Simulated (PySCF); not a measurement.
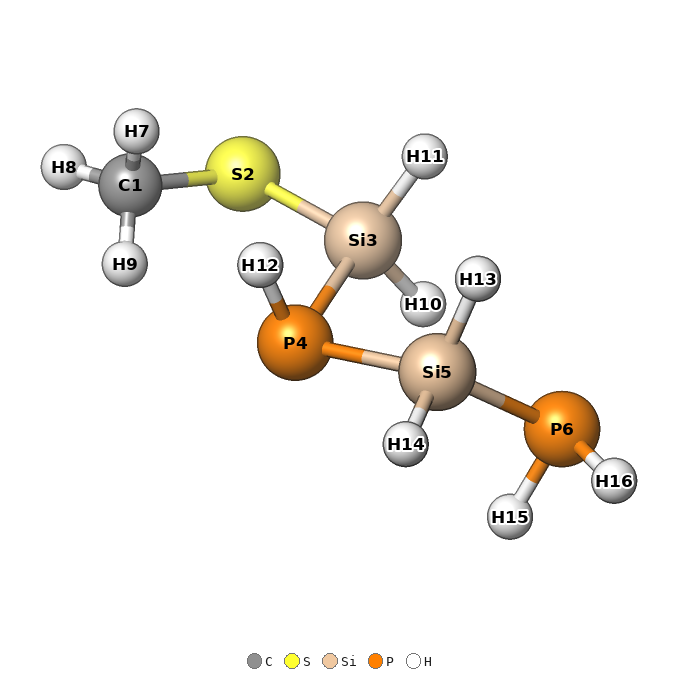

The computed structure is the end point of a GFN2-xTB optimisation. No frequency run is at hand to confirm it as a minimum. Electric field gradients from the ground-state density, B3LYP/pcJ-1 (PySCF 2.14.0), non-relativistic apart from any core potentials.

Give the largest field-gradient component, the quadrupole coupling constant and the asymmetry for 33S at S2 (Q = −67.81 mb), 2H at H7 (Q = 2.86 mb), 2H at H8 (Q = 2.86 mb).

```json
{"atom": "S2", "V_zz (a.u.)": "−2.435", "e²qQ/h (MHz)": "38.8", "η": "0.78"}
{"atom": "H7", "V_zz (a.u.)": "0.303", "e²qQ/h (MHz)": "0.203", "η": "0.03"}
{"atom": "H8", "V_zz (a.u.)": "0.305", "e²qQ/h (MHz)": "0.205", "η": "0.05"}
```

The geometry is semi-empirical. Around P, Si such bond lengths and angles can be off by a tenth of an ångström or more and by several degrees, and values that hang on the shape move with them.

Run time: the B3LYP/pcJ-1 indirect spin-spin coupling run behind this (16 atoms in its input) took 4.2 min of wall time on one thread of Arm Neoverse N1, with a peak memory of 1.2 GiB. The host was shared with other jobs.
